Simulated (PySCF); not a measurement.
# EPR calculation, with input and output: CH7B2GeO

- system: CH7B2GeO, multiplicity 2, SMILES BCB[O][GeH2]
- method: UKS B3LYP, def2-TZVP-core on Ge, pcH-1 on B C H O, non-relativistic, mean-field spin-orbit, GIAO (PySCF 2.14.0)

It belongs to a series of runs on one base structure; here: H removed from Ge.

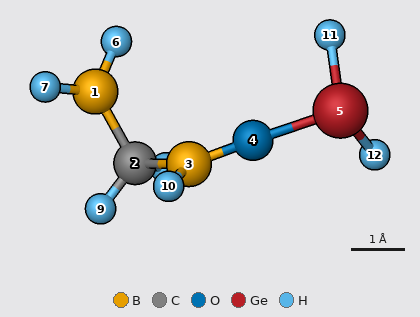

Fig. 1: The structure (ball-and-stick view, seen at a tilt; atoms are numbered from 1 in the order of the input). Sticks mark near contacts.

## The input
```
{"job": {"kind": "epr", "basis": "pcH-1"}, "charge": 0, "multiplicity": 2}
B     -1.578872     1.048667     0.726019
C     -1.250941     0.204701    -0.540686
B     -0.233523    -0.938276    -0.023010
O      1.050213    -0.725120    -0.086030
Ge     2.808361    -0.868354     0.107570
H     -0.946378     1.999054     0.982640
H     -2.435558     0.713422     1.450249
H     -0.753957     0.779715    -1.318874
H     -2.121634    -0.296084    -0.958050
H     -0.682895    -1.943422     0.404744
H      3.001708     0.561195     0.796018
H      3.144675    -0.536183    -1.419252
```

The first line tells a small driver script what to run in PySCF; the rest is the geometry in Å.

Machine: 1 CPU thread, shared host.

Command:
```bash
OMP_NUM_THREADS=1 python <driver script> task.json out
```

## What the program printed
```
UKS, coarse grid
  cycle   1  E = -2244.11661258  |g| = 1.45e+00
  cycle   2  E = -2243.25959704  |g| = 1.71e+00
  cycle   3  E = -2244.09799455  |g| = 7.77e-01
  cycle   4  E = -2244.31297192  |g| = 1.88e-01
  cycle   5  E = -2244.31977296  |g| = 8.22e-02
  cycle   6  E = -2244.32193677  |g| = 1.38e-02
  cycle   7  E = -2244.32202659  |g| = 4.75e-03
  cycle   8  E = -2244.32203652  |g| = 9.74e-04
UKS, final grid
  cycle   1  E = -2244.32202002  |g| = 1.11e-03
  cycle   2  E = -2244.32201923  |g| = 1.81e-03
  cycle   3  E = -2244.32202054  |g| = 3.36e-04
  cycle   4  E = -2244.32202058  |g| = 5.36e-05
  cycle   5  E = -2244.32202058  |g| = 3.08e-05
  cycle   6  E = -2244.32202058  |g| = 1.04e-05
E = -2244.32202058 Eh   <S^2> = 0.7530 (exact 0.7500)
g shifts (ppm)      1          2          3
  rmc          -177       -177       -177
  gc             10         -5         13
  oz_so       -6087        237      15419
  total       -6254         55      15257
hyperfine (MHz)  atom isotope    a_iso     a_fc   dipolar eigenvalues
    0   11B      -0.23      -0.24     -0.54     -0.02      0.56
    1   13C      10.61      10.61     -2.31     -2.11      4.42
    2   11B     -10.29     -10.32     -2.39     -0.92      3.31
    3   17O     -14.75     -13.75    -54.39     26.21     28.19
    4  73Ge    -272.15    -274.73    -51.76     24.86     26.90
    5    1H      -0.16      -0.17     -0.79     -0.40      1.19
    6    1H       0.04       0.04     -0.61     -0.42      1.03
    7    1H      -1.79      -1.79     -1.95     -0.31      2.26
    8    1H      -0.62      -0.62     -1.52     -0.48      2.00
    9    1H      32.69      32.69     -1.95     -1.17      3.12
   10    1H     219.67     219.64     -4.34     -1.62      5.96
   11    1H     208.43     208.41     -4.38     -1.56      5.94
```

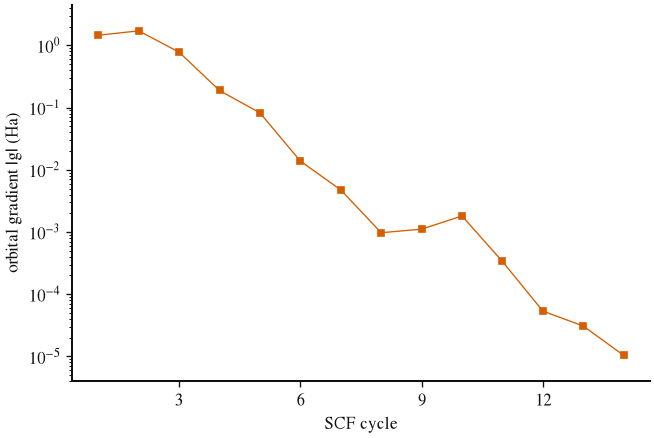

Fig. 2: Convergence of the self-consistent field: orbital gradient |g| against the SCF cycle. All cycles printed in the log are drawn one after another.

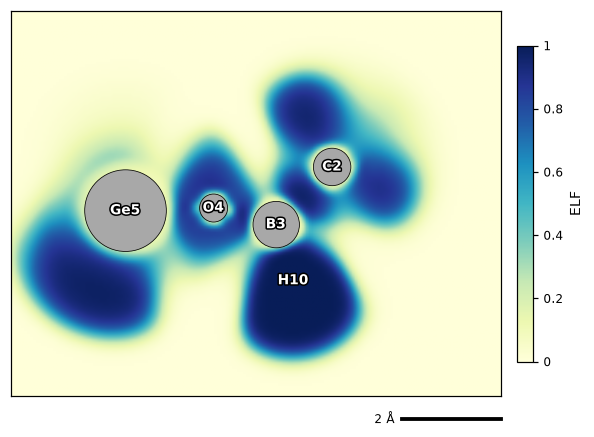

Fig. 3: Electron localisation function on the plane of atoms O4, B3 and H10. Grey discs, where drawn, cover atomic cores. The section cuts through C, B, O, Ge and H sites. B–O (1.30 Å): the ELF peaks at about 0.90 between the atoms (a shared but strongly polarised pair). Ge–O (1.77 Å): the ELF peaks at about 0.85 in the valence shell of O, 0.6 Å from its nucleus, and is about 0.25 at the midpoint. C–B (1.62 Å): the ELF peaks at about 0.95 between the atoms (a shared electron pair). B–H (1.18 Å): the ELF climbs to about 1 towards the hydrogen, as it does in any bond to H; a covalent bond by its length.

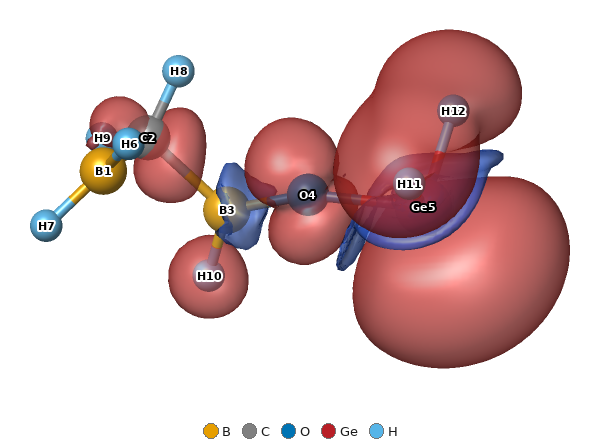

Fig. 4: Isosurfaces of the spin density (α minus β) at +0.004 (red) and −0.004 e/Å³ (blue), seen from the side. The unpaired spin (1 electron) lies mostly on Ge5 (about 0.6), O4 (about 0.1), H11 (about 0.1) and H12 (about 0.1), in electrons by Hirshfeld's partition.

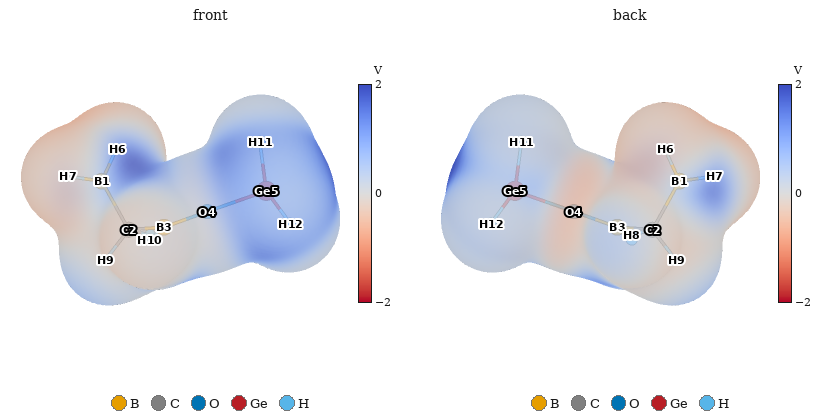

Fig. 5: The electrostatic potential painted on the density surface at 0.002 e/bohr³, seen at a tilt and from behind; the colour scale runs from red (negative) to blue (positive).

## Key numbers

| quantity | value |
| --- | --- |
| outcome | converged |
| total energy | −2244.322021 hartree |
| ⟨S²⟩ | 0.753 |
| isotropic g | 2.0053 |
| wall time | 81 s |
| peak memory | 0.96 GiB |

Hardware: one thread of AMD EPYC 7B13. The machine was shared with other jobs.
